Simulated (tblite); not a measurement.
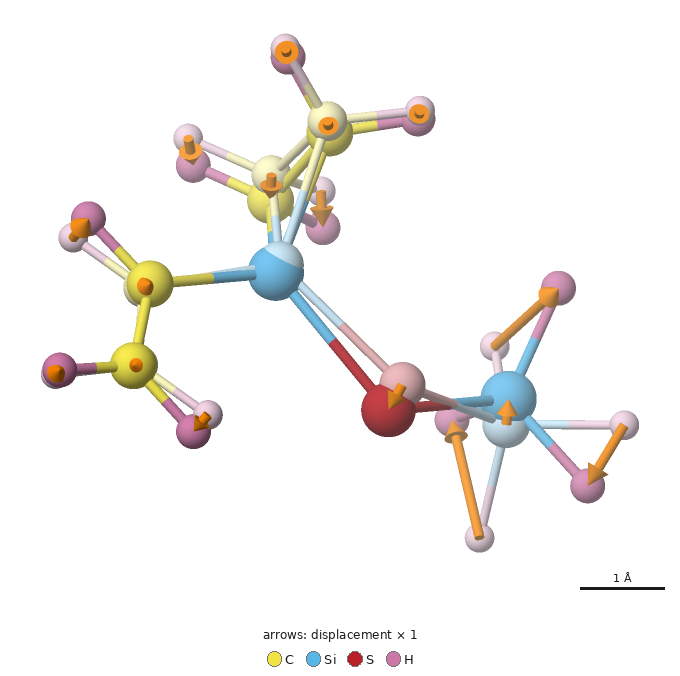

This is a relaxation of C4H10SSi2. The starting structure is drawn faded, the final one solid; orange arrows show the displacements, at their true length. The two geometries are superimposed by the best rigid fit.

Style: ball-and-stick. Shown at a tilt.

All numbers below come from GFN2-xTB geometry optimisation, gas phase (tblite 0.8.0). 

Question: Atoms of which element are displaced furthest, and by how much?

Answer: Hydrogen: up to 1.64 Å, against 0.35 Å for carbon.

Question: What did the optimiser do to the structure, and how much energy did it gain?

Answer: An H atom moves most after the best rigid fit: 1.64 Å. By element the largest moves are H 1.64 Å, C 0.35 Å, S 0.34 Å, Si 0.31 Å. Near-neighbour distances that change, for instance: S–Si 2.082 → 2.158 Å, C–H 1.125 → 1.081 Å, S–Si 2.105 → 2.144 Å, C–Si 1.852 → 1.885 Å. Bond angles that change, for instance: Si–S–Si 117.1° → 104.8°, C–Si–C 113.6° → 121.5°, C–C–H 114.6° → 122.3°. Among other motions, torsion angles change about S–Si by about 45°, S–Si by about 25°. The energy falls by 10.7 kcal/mol in 163 geometry steps. Cost: 1.3 s on 1 thread of Intel(R) Xeon(R) 6975P-C (shared host).
